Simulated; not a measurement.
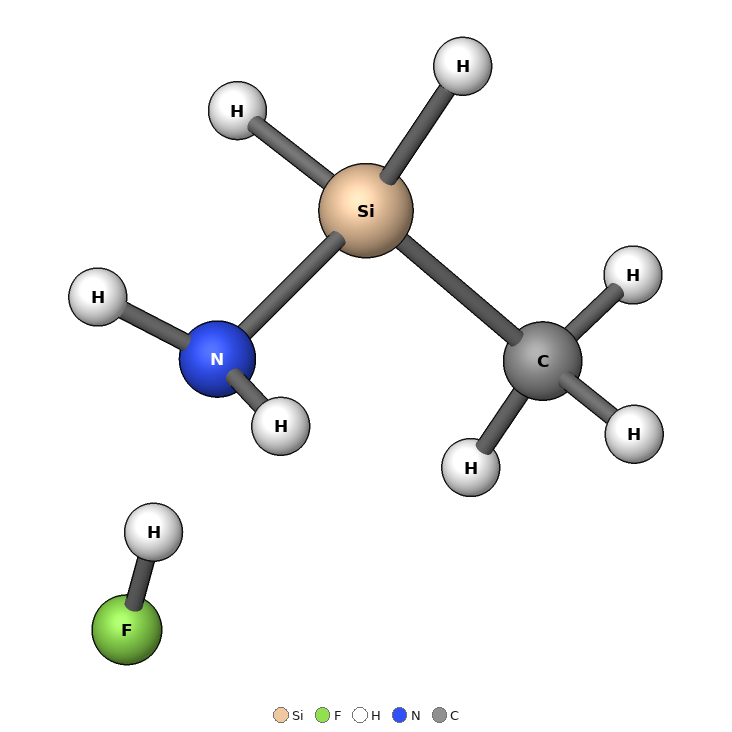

Sticks follow a distance rule. Harmonic vibrations computed with RKS PBE0-D4/def2-TZVP at a stationary point of the same level.

### How many imaginary frequencies does it have?

A minimum: no imaginary frequency, and the lowest mode lies at 58 cm⁻¹.

### List the wavenumbers.

30 modes: 58, 76, 165, 210, 283, 332, 501, 608, 671, 702, 772, 798, 881, 907, 951, 967, 1006, 1013, 1284, 1445, 1452, 1588, 2193, 2236, 3052, 3134, 3147, 3268, 3546, 3629 cm⁻¹.

Cost: the PBE0-D4/def2-TZVP vibrational analysis behind this (12 atoms in its input) needed 2.2 min of wall time on 4 threads of Arm Neoverse V1. The host was shared, and the program was a development build.
